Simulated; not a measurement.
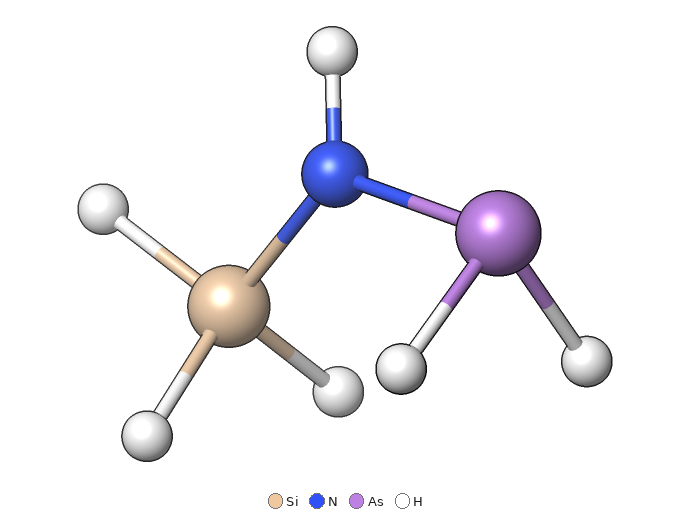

Starting geometry of the run.

Input file:

```yaml
crystal:
  periodic: [false, false, false]
  atoms:
    - {symbol: Si, position_ang: [-0.540247, 0.652461, -0.822670]}
    - {symbol: N, position_ang: [0.871844, 0.223737, 0.060336]}
    - {symbol: As, position_ang: [0.977105, -1.081701, 1.359895]}
    - {symbol: H, position_ang: [-1.069164, -0.472636, -1.645710]}
    - {symbol: H, position_ang: [-0.202957, 1.789302, -1.720638]}
    - {symbol: H, position_ang: [-1.616299, 1.048826, 0.123938]}
    - {symbol: H, position_ang: [1.776609, 0.515161, -0.270419]}
    - {symbol: H, position_ang: [-0.194544, -0.587152, 2.207150]}
    - {symbol: H, position_ang: [0.086052, -2.134198, 0.691118]}
basis:
  gaussian: {orbitals: def2-SVP}
magnetization: {spin_polarized: true, initial_magnetization: 0}
hamiltonian: {xc: {name: PBE}, dispersion: d3bj}
md: {timestep: 2 fs, n_steps: 50, ensemble: nve, temperature: 300, initial_velocities: maxwell_boltzmann, seed: 561}
```

Command:

```sh
dft run in.yaml --threads 2 --pin off --events-out ev --progress --plain --max-ram 4352MiB
```

Output (its end):

```
mean field -70279.97964431 eV, -2582.7416144472 hartree, gradient 1.5e-5 eV, S^2 0.000000; 1 other end points of the search recorded, 0 dependent functions left out
the calculation of the forces begins
reference -70279.97967928 eV, -2582.7416157324 hartree; 30, 30 occupied and 64, 64 virtual orbitals, 1079 factors
md step    50: t =   100.00 fs  T =   123.7 K  F+E_penalty+E_count = -70280.16808490 eV  E_kin = 0.111967 eV  conserved = -70280.05611743 eV  (30 SCF iters, 3 dispersion substeps)
Total energy: -70280.16811987 eV, -2582.7485407963 hartree
Atom 0 at    -0.586053     0.716160    -0.858376 Å, force     0.488223     0.086865    -1.014494 eV/Å
Atom 1 at     0.905130     0.101119    -0.056482 Å, force    -0.269123     0.944104    -0.202884 eV/Å
Atom 2 at     0.993025    -1.090819     1.395659 Å, force     0.107110     0.305736    -0.018740 eV/Å
Atom 3 at    -1.055492    -0.133494    -2.050585 Å, force     0.341455    -0.040236     0.435900 eV/Å
Atom 4 at    -0.319246     2.085298    -1.586075 Å, force    -0.009455    -0.692412     0.775075 eV/Å
Atom 5 at    -1.830739     0.757143    -0.007450 Å, force     0.222755     0.161036     0.300108 eV/Å
Atom 6 at     1.687001     0.786747     0.033519 Å, force    -0.611182    -0.440897    -0.214253 eV/Å
Atom 7 at    -0.215260    -0.552315     2.216515 Å, force    -0.048648    -0.141865    -0.004929 eV/Å
Atom 8 at     0.143872    -2.177284     0.739407 Å, force    -0.221134    -0.182332    -0.055783 eV/Å
Dipole moment:     0.103833     0.071674     0.179036 e Å
```

The calculation finished and met its thresholds.

Time and hardware: the run behind this (9 atoms in its input) took 2.1 min of wall time on 2 threads of Arm Neoverse V1. The host was shared, so the time is rough. The program was a development build.
